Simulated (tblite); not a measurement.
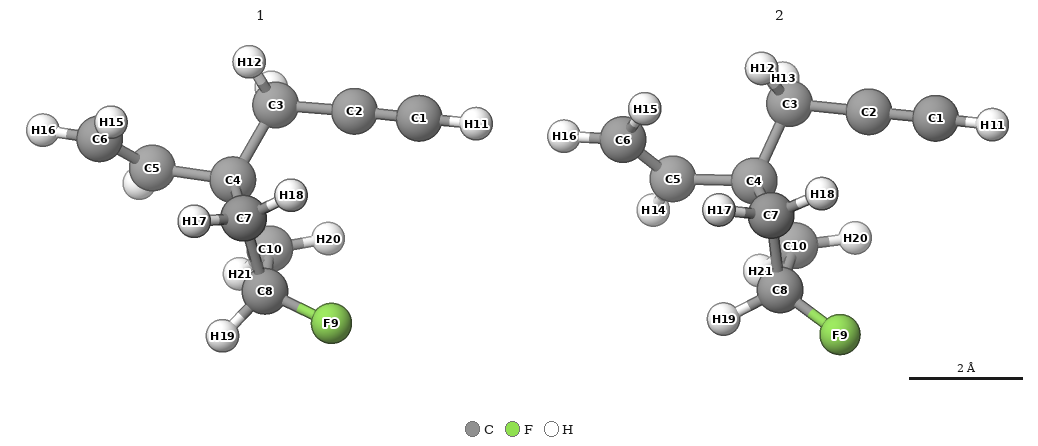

Two geometries of C$_{9}$H$_{11}$F, drawn at one scale. One is the start of a relaxation, the other its converged end. Style: ball-and-stick. Shown at a tilt.

Theory: GFN2-xTB geometry optimisation, gas phase in tblite. 

### Which of the two is the end point?

Structure 1 is the relaxed one. The atom that moves furthest after the best rigid fit is H14 (0.51 Å). By element the largest moves are H 0.51 Å, F 0.28 Å, C 0.20 Å. Some distances before and after: C4–C10 1.493 → 1.545 Å, C7–H17 1.129 → 1.087 Å, C1–C2 1.232 → 1.197 Å, C3–H12 1.125 → 1.094 Å. Bond angles that change, for instance: C4–C7–H17 108.0° → 116.6°, C8–C10–H21 107.4° → 116.0°, F9–C8–H19 114.9° → 106.4°. After 89 geometry steps the energy has fallen by 0.716 eV. The run took 0.69 s on 1 thread of Arm Neoverse V1, on a shared host.
